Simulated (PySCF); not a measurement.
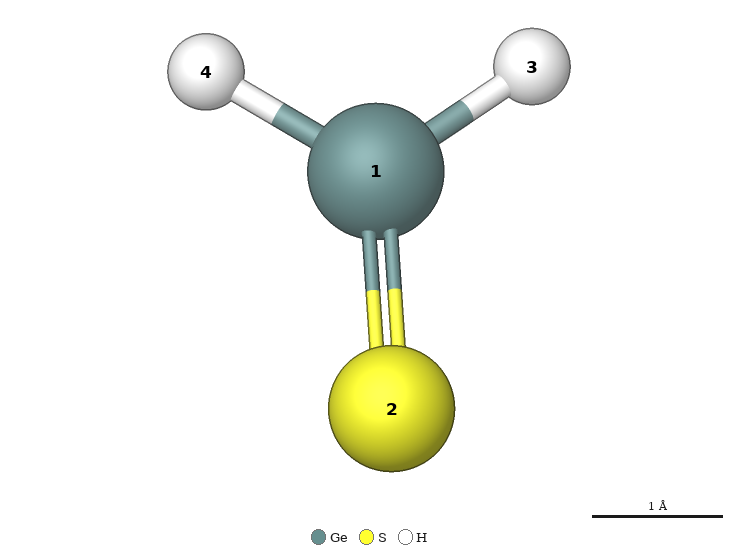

The atoms are numbered. The geometry was computed by an optimisation with PBE0/def2-TZVP.

**What is the geometry at Ge1?**

Ge1 has 3 neighbours (S2 at 2.02, H3 at 1.54, H4 at 1.54 Å); the arrangement is trigonal planar.

The calculation behind this (4 atoms in its input) needed 14 s (wall time) on 4 threads (processor not recorded).
